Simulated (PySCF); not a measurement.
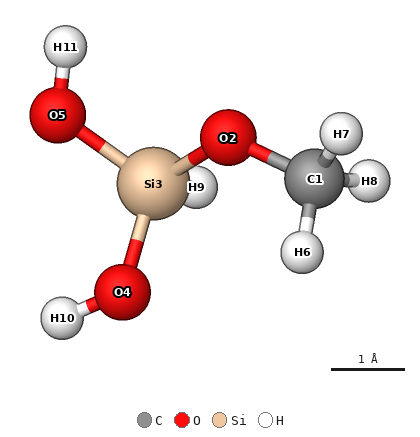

*The input geometry (ball-and-stick view, seen at a tilt; atoms are numbered from 1 in the order of the input).*

# Excited-state calculation of CH6O3Si

The run: excited-state calculation of CH6O3Si. Method and program: TDDFT PBE0/def2-SVPD, vertical, gas phase, core orbitals frozen in the response (PySCF 2.14.0).

The geometry comes from this level: GFN2-xTB.

**What the program printed**
```
coarse grid: 9688 points
cycle   1  E = -556.0402260689  dE =  6.779e-01  |g| = 1.023e+00  |ddm| = 4.224e+00
cycle   2  E = -555.7783628003  dE =  2.619e-01  |g| = 1.549e+00  |ddm| = 2.326e+00
cycle   3  E = -556.2334972518  dE = -4.551e-01  |g| = 5.796e-02  |ddm| = 1.386e+00
cycle   4  E = -556.2341240536  dE = -6.268e-04  |g| = 2.353e-02  |ddm| = 1.056e-01
cycle   5  E = -556.2342089023  dE = -8.485e-05  |g| = 1.129e-02  |ddm| = 2.770e-02
cycle   6  E = -556.2342316425  dE = -2.274e-05  |g| = 1.531e-03  |ddm| = 9.291e-03
cycle   7  E = -556.2342321591  dE = -5.166e-07  |g| = 4.217e-04  |ddm| = 1.901e-03
final grid: 88992 points
cycle   8  E = -556.3222283845  dE = -2.130e-05  |g| = 9.049e-03  |ddm| = 5.034e-02
cycle   9  E = -556.3222150800  dE =  1.330e-05  |g| = 1.246e-02  |ddm| = 1.878e-02
cycle  10  E = -556.3222441727  dE = -2.909e-05  |g| = 8.241e-04  |ddm| = 1.062e-02
cycle  11  E = -556.3222443289  dE = -1.561e-07  |g| = 1.295e-04  |ddm| = 9.104e-04
cycle  12  E = -556.3222443316  dE = -2.680e-09  |g| = 7.364e-05  |ddm| = 1.873e-04
cycle  13  E = -556.3222443325  dE = -9.582e-10  |g| = 1.758e-05  |ddm| = 7.640e-05
```

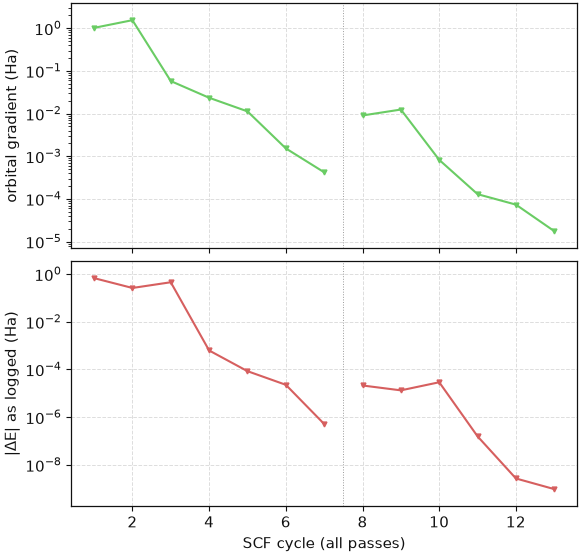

*Convergence of the self-consistent field: orbital gradient and size of the energy change against the SCF cycle. The dotted line marks the change from a coarse to the final integration grid.*

The first 7 cycles use a coarse grid, the final grid takes over at cycle 8, and the field converges after 13 cycles in all.

```
converged SCF energy = -556.3222443325

Static polarisability (au): isotropic 48.471, principal 44.573 46.926 53.915

Singlet excitations
state   eV       nm        f      main configurations
  1   7.6899    161.2   0.00614   H->L 0.93
  2   7.9851    155.3   0.03956   H-1->L 0.71, H->L+2 0.12
  3   8.0081    154.8   0.00512   H->L+1 0.82, H-1->L 0.12
  4   8.2296    150.7   0.02694   H->L+2 0.59, H-1->L+1 0.14, H-1->L 0.10
  5   8.2896    149.6   0.00764   H-2->L 0.32, H-1->L+1 0.24, H-3->L 0.16
  6   8.4995    145.9   0.00927   H-1->L+2 0.55, H-3->L 0.22, H-2->L 0.12

Triplet excitations (Tamm-Dancoff, eV): 7.5200 7.7027
```

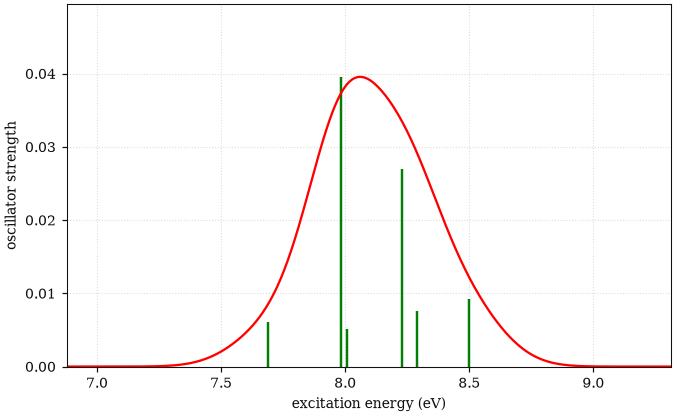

*Computed excitations as sticks (degenerate states added up, dark ones marked on the axis), with a Gaussian envelope of 0.35 eV full width at half maximum, scaled to the tallest.*

Of the 6 states the lowest lies at 7.69 eV (f = 0.006); the strongest line is at 7.99 eV, or 155 nm (f = 0.040).

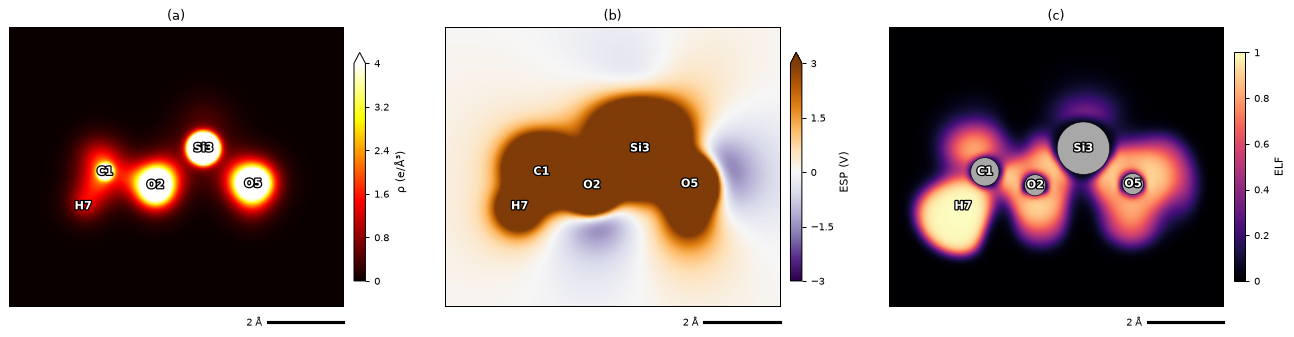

*(a) electron density; (b) electrostatic potential; (c) electron localisation function on the plane of atoms O2, Si3 and O5. Grey discs, where drawn, cover atomic cores.*

Atoms in the plane: C, O, Si and H. C–O (1.40 Å): ρ at the midpoint is about 2.1 e/Å³, with its minimum of 1.7 e/Å³ about 0.5 Å from C; the ELF peaks at about 0.90 between the atoms, which marks a shared but strongly polarised pair. Si–O (1.62 Å): ρ is about 1.2 e/Å³ halfway; the ELF peaks at about 0.85 between the atoms, which marks a shared but strongly polarised pair.

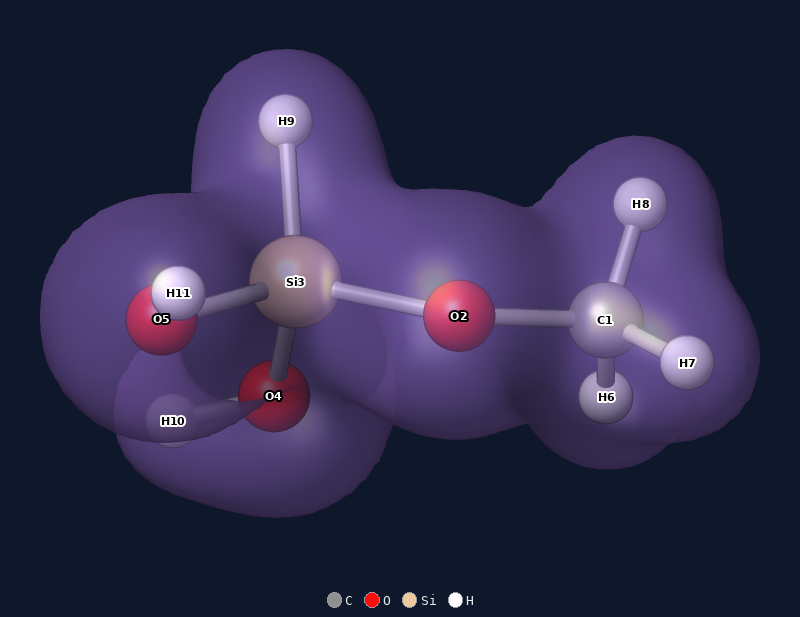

*Isosurface of the electron density at 0.2 e/Å³ (purple), seen from the side.*

At this value the surface is in one piece. On the grid the lowest density along these lines, outside the cores, is 1.7 e/Å³ (C–O, 1.40 Å), 0.99 e/Å³ (Si–O, 1.62 Å), 2.4 e/Å³ (O–H, 0.95 Å) and 1.9 e/Å³ (C–H, 1.09 Å).

The run was set up as follows.

**The input**
```
{"job": {"kind": "uv", "xc": "PBE0", "basis": "def2-SVPD", "nstates": 6, "ntriplets": 2}, "charge": 0, "multiplicity": 1}
C      1.771260     0.251025     0.163364
O      0.439033     0.658482     0.254800
Si    -0.849238    -0.044878    -0.427937
O     -0.889225    -1.622220    -0.048877
O     -2.158914     0.675709     0.201638
H      1.872444    -0.803757     0.423972
H      2.355070     0.856039     0.858233
H      2.148669     0.400095    -0.851212
H     -0.825617     0.102699    -1.879959
H     -1.722496    -2.082779    -0.050434
H     -2.135562     1.612256     0.370369
```

The first line tells a small driver script what to run in PySCF; the rest is the geometry in Å.

Command:
```bash
OMP_NUM_THREADS=1 python <driver script> task.json out
```

**Summary**

- outcome: converged
- total energy: −556.322244 hartree
- HOMO: −8.40 eV
- LUMO: 0.33 eV
- dipole moment: 0.62 D
- mean polarisability: 48.47 a.u.
- lowest singlet excitation: 7.69 eV
- hardware: 1 CPU thread, shared host
- wall time: 16 s
- peak memory: 0.69 GiB

Hardware: one thread of Arm Neoverse V1. The machine was shared with other jobs.
